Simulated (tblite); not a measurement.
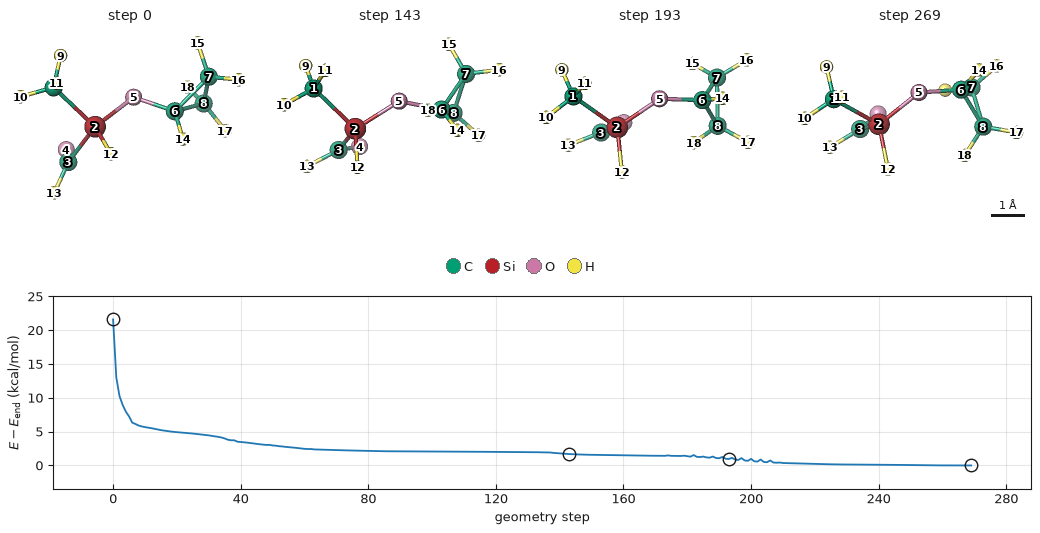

Frames of a relaxation of C$_{5}$H$_{10}$O$_{2}$Si, marked on the history of the run. The picture is a ball-and-stick view, seen from a free direction.

Theory: GFN2-xTB geometry optimisation, gas phase in tblite 0.8.0. 

What happens along the run?

Answer. After 269 geometry steps the energy has fallen by 21.6 kcal/mol. H18 moves most after the best rigid fit: 2.69 Å. By element the largest moves are H 2.69 Å, O 1.56 Å, C 1.27 Å, Si 0.15 Å. Near-neighbour distances that change, for instance: Si2–O5 1.717 → 1.611 Å, Si2–C3 1.848 → 1.930 Å, C6–C8 1.548 → 1.496 Å, C8–H18 1.122 → 1.079 Å. Bond angles that change, for instance: Si2–O5–C6 113.9° → 136.0°, O5–C6–H14 123.9° → 109.4°, O5–C6–C8 111.2° → 121.9°. Among other motions, torsion angles change about O5–C6 by about 160°, C1–Si2 by about 45°, Si2–O5 by about 45°. The run took 3.4 s on 1 thread of Arm Neoverse N1 (shared host). From step 0 to 143: H13 moves most (1.13 Å), energy −19.9 kcal/mol. From step 143 to 193: H atoms move most (1.18 Å), energy −0.73 kcal/mol. From step 193 to 269: H18 moves most (0.81 Å), energy −0.95 kcal/mol.
